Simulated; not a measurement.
# Calculations on CH5OSi

### Relaxation

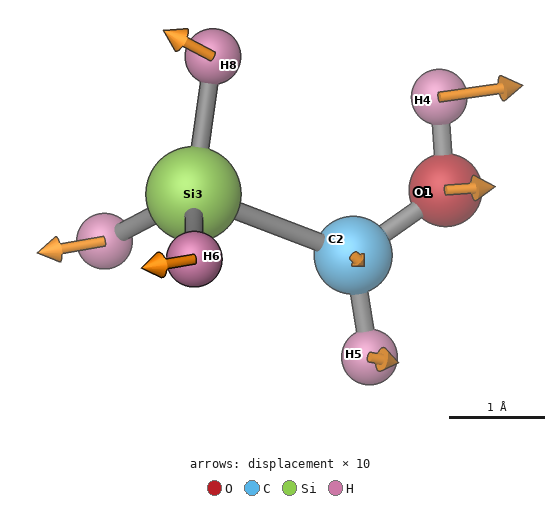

This is a relaxation of CH5OSi (charge +1). The starting structure is drawn; orange arrows show the displacements, 10 times their true length. The two geometries are superimposed by the best rigid fit.

Style: ball-and-stick. Shown at a tilt.

The run was meant to prepare an end point of a later path (torsion) calculation, from a guessed geometry; whether the relaxed structure still is that end point isn't judged here.

Level of theory: RKS B3LYP-D4/6-31G.

Input
```yaml
crystal:
  periodic: [false, false, false]
  atoms:
    - { symbol: O, position_ang: [-1.21773, 0.20119, -1.2992] }
    - { symbol: C, position_ang: [-0.20231, 0.56643, -0.6788] }
    - { symbol: Si, position_ang: [0.62578, -0.31441, 0.85334] }
    - { symbol: H, position_ang: [-1.66969, -0.62061, -0.99633] }
    - { symbol: H, position_ang: [0.22382, 1.4876, -1.09043] }
    - { symbol: H, position_ang: [0.55422, 0.75257, 1.84449] }
    - { symbol: H, position_ang: [1.94193, -0.61026, 0.2979] }
    - { symbol: H, position_ang: [-0.25603, -1.46251, 1.06902] }
total_charge: 1
basis:
  gaussian: { orbitals: "6-31G" }
hamiltonian:
  xc: b3lyp
  dispersion: d4
relax:
  f_tol: 0.015
  max_steps: 40
```

Run as
```bash
dft run input.yaml --threads 1 --pin off --max-ram 2048MiB --backend cpu --events-out ev --progress --plain --runs-dir out
```

Q: Atoms of which element are displaced furthest, and by how much?

A: Hydrogen: up to 0.095 Å, against 0.057 Å for oxygen.

Q: Describe the change and its energy.

A: The energy falls by 11.0 kJ/mol in 4 accepted moves (5 points after the start). Largest force component: 2.3 eV/Å at the start, 0.0051 eV/Å at the end. The line search rejected the trial step at point 3 of the run, counted from 0. The atom that moves furthest after the best rigid fit is H4 (0.095 Å). By element the largest moves are H 0.095 Å, O 0.057 Å, C 0.019 Å, Si 0.007 Å. Some distances before and after: O1–C2 1.245 → 1.289 Å, Si3–H6 1.458 → 1.491 Å, C2–Si3 1.952 → 1.973 Å, O1–H4 0.986 → 0.991 Å. Bond angles that change, for instance: H6–Si3–H7 116.8° → 114.0°, C2–Si3–H7 100.1° → 102.3°, C2–Si3–H8 102.4° → 104.6°.

Limits of the set-up: the basis has no polarisation functions, which atoms past neon need.

### Relaxation

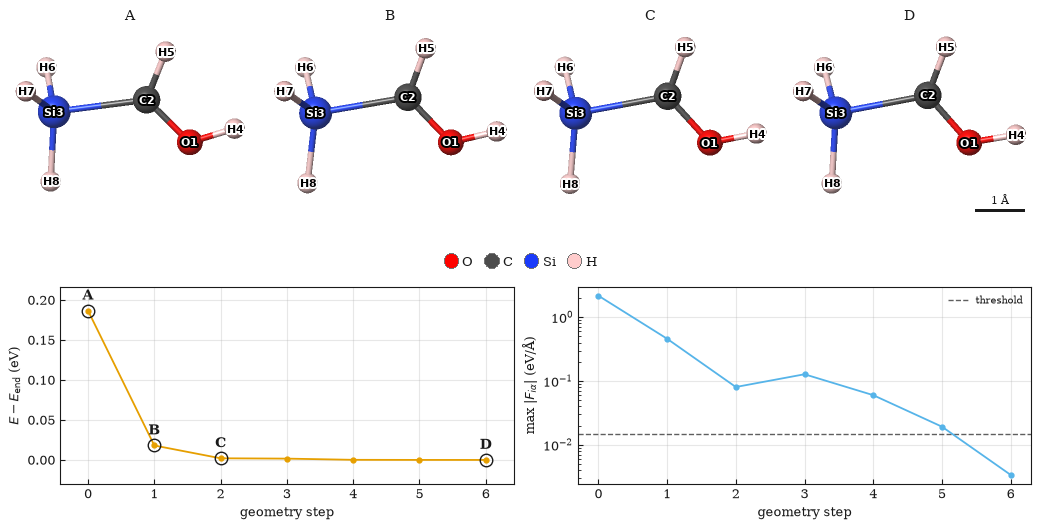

Frames of a relaxation of CH5OSi (charge +1), marked on the history of the run. A ball-and-stick model, seen at a tilt.

The run was meant to prepare an end point of a later path (torsion) calculation, from a guessed geometry; whether the relaxed structure still is that end point isn't judged here.

Computed with RKS B3LYP-D4/6-31G. Set-up: no spin polarisation; force threshold 0.015 eV/Å; at most 40 steps.

What happens along the run?

The largest move after the best rigid fit is that of H4, 0.13 Å. Largest moves by element: H 0.13 Å, C 0.10 Å, Si 0.04 Å, O 0.01 Å. Near-neighbour distances that change, for instance: O1–C2 1.245 → 1.289 Å, Si3–H6 1.458 → 1.494 Å, Si3–H8 1.464 → 1.484 Å, C2–Si3 1.952 → 1.964 Å. Bond angles that change, for instance: O1–C2–Si3 127.2° → 119.5°, O1–C2–H5 112.1° → 117.5°, H6–Si3–H7 116.8° → 112.3°. The energy falls by 0.187 eV in 6 geometry steps. Largest force component: 2.2 eV/Å at the start, 0.0034 eV/Å at the end. From step 0 to 1: H atoms move most (0.08 Å), energy −0.169 eV. From step 1 to 2: H8 moves most (0.05 Å), energy −0.016 eV. From step 2 to 6: H8 moves most (0.04 Å), energy −0.002 eV.

| step | E − E(0), eV | largest force component, eV/Å |
| --- | --- | --- |
| 0 | 0.0000 | 2.1707 |
| 1 | -0.1686 | 0.4594 |
| 2 | -0.1847 | 0.0805 |
| 3 | -0.1851 | 0.1276 |
| 4 | -0.1866 | 0.0600 |
| 5 | -0.1867 | 0.0193 |
| 6 | -0.1867 | 0.0034 |

Limits of the set-up: the basis has no polarisation functions, which atoms past neon need.

### Path

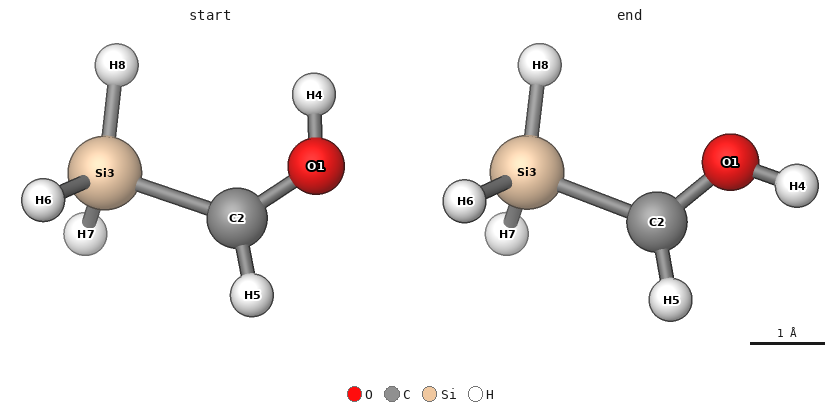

The two relaxed end points of a path for CH₅OSi (charge +1). Style: ball-and-stick. Shown at a tilt.

These are results of an electronic-structure code, RKS B3LYP-D4/6-31G, not measurements.

Run with 7 movable images; climbing image; force threshold 0.05 eV/Å; iteration limit 60.

Start:
```xyz
8

O    -1.2576    0.2107   -1.3386
C    -0.2043    0.5787   -0.6933
Si    0.6320   -0.3132    0.8547
H    -1.7388   -0.6106   -1.0613
H     0.2064    1.4980   -1.1211
H     0.5948    0.7525    1.8970
H     2.0003   -0.6180    0.3461
H    -0.2327   -1.4981    1.1166
```

End:
```xyz
8

O    -1.3249   -0.2184   -1.0286
C    -0.2764    0.3942   -0.5959
Si    0.7049   -0.3347    0.9419
H    -1.8346    0.1323   -1.8053
H     0.0268    1.3124   -1.1174
H     0.6719    0.8163    1.8933
H     2.0624   -0.5470    0.3550
H    -0.0301   -1.5549    1.3569
```

What barrier does the band find between them, and by what path?

Answer. The barrier is about 0.75 eV in both directions, with image 4 at the top; the ends have nearly the same energy. The motion is an in-plane inversion: the angle C2–O1–H4 opens from 120° to 179° on the way and closes on the other side (121° at the end). No bond forms or breaks between the ends. Among the angles between lasting bonds that change up to the highest image: C2–O1–H4 119.6° → 178.8°, O1–C2–H5 110.6° → 114.3°. The band converged in 19 iterations, with a climbing image at the top. At the top, the vibrational analysis gives one imaginary mode (1034i cm⁻¹), as a transition state must have.

Energies of the converged images:

```tsv
image	path (Å)	E (eV)
0	0.00	0.000
1	0.24	0.016
2	0.47	0.113
3	0.71	0.468
4	0.95	0.748
5	1.16	0.529
6	1.36	0.181
7	1.57	0.023
8	1.77	0.003
```

The geometry at the top of the path:

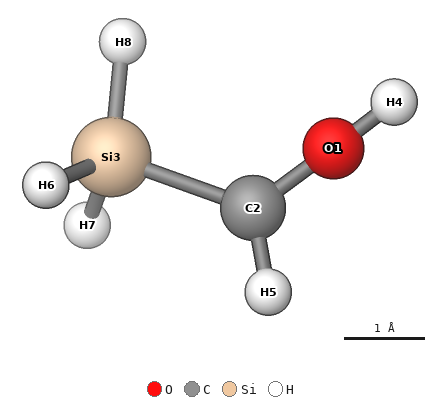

Limits of the set-up: the basis has no polarisation functions, which atoms past neon need.

Wall times: B3LYP-D4/6-31G relaxation (2 runs, 8 atoms), 9.2 to 11 s each; B3LYP-D4/6-31G vibrational analysis, 42 s; B3LYP-D4/6-31G path search (8 atoms), 2.6 min. They ran on one thread of Arm Neoverse V2. The times give a sense of scale, and aren't a controlled comparison. The hosts were shared, and the program was a development build.
